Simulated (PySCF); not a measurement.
```xyz
12
charge -1, multiplicity 1
B    -2.1235   -0.0670   -0.3269
S    -0.4945   -1.0239   -0.9130
C     0.8394   -0.2885   -0.0680
C     2.0150   -0.9208    0.1357
C     0.6998    1.0993    0.3686
O     1.4872    1.6982    1.0740
H    -2.0234    0.0942    0.8594
H    -3.0065   -0.8253   -0.6141
H    -2.1979    0.9622   -0.9463
H     2.8250   -0.4071    0.6273
H     2.1781   -1.9284   -0.2016
H    -0.1976    1.6063   -0.0210
```

Work out the structure from the coordinates.

It has 12 atoms: 3 carbon, 6 hydrogen, 1 boron, 1 oxygen and 1 sulfur (C₃H₆BOS⁻). Its SMILES string is `[BH3-]SC(=C)C=O`. It has no ring. Among its groups: aldehyde, alkene, B–H bond. This geometry has C1 symmetry. Coordination: 1 B tetrahedral; 1 S bent; 3 C trigonal planar.

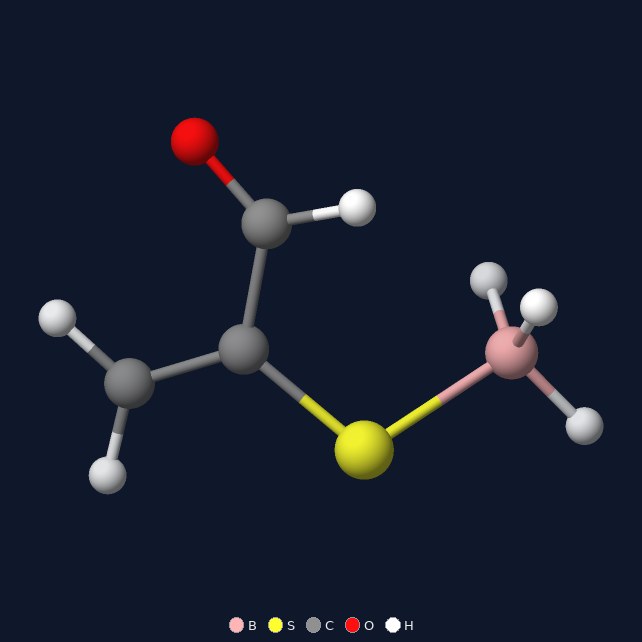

Source: calculation with PySCF.

Time and hardware: the B3LYP/pcJ-1 indirect spin-spin coupling run behind this (12 atoms in its input) needed 69 s of wall time on one thread of Intel Xeon at 2.7 GHz, with a peak memory of 0.97 GiB. The host was shared with other jobs, which can slow a run.
